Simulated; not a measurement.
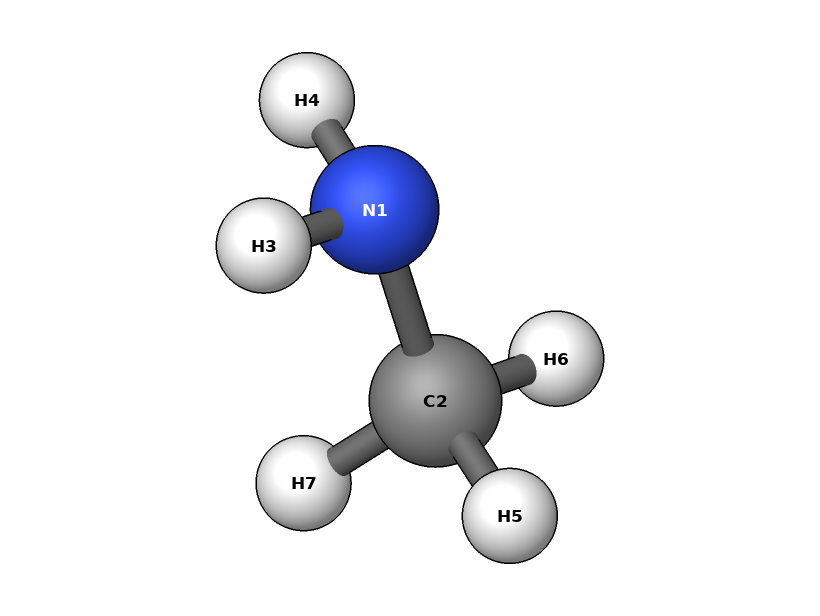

The questions are on Mulliken charges. The computed structure is the end point of a PBE0-D4/def2-TZVP optimisation. Level of theory: RKS PBE0-D4/def2-TZVP.

Give the Mulliken charges atom by atom.

| atom | value (e) |
| --- | --- |
| N1 | −0.52 |
| C2 | −0.27 |
| H3 | 0.22 |
| H4 | 0.22 |
| H5 | 0.12 |
| H6 | 0.12 |
| H7 | 0.10 |

Mulliken values depend strongly on the basis set and can even reverse the polarity of a bond.

Cost: the PBE0-D4/def2-TZVP vibrational analysis behind this (7 atoms in its input) took 14 s on 4 threads of Arm Neoverse V2. The host was shared with other jobs. The program was a development build.
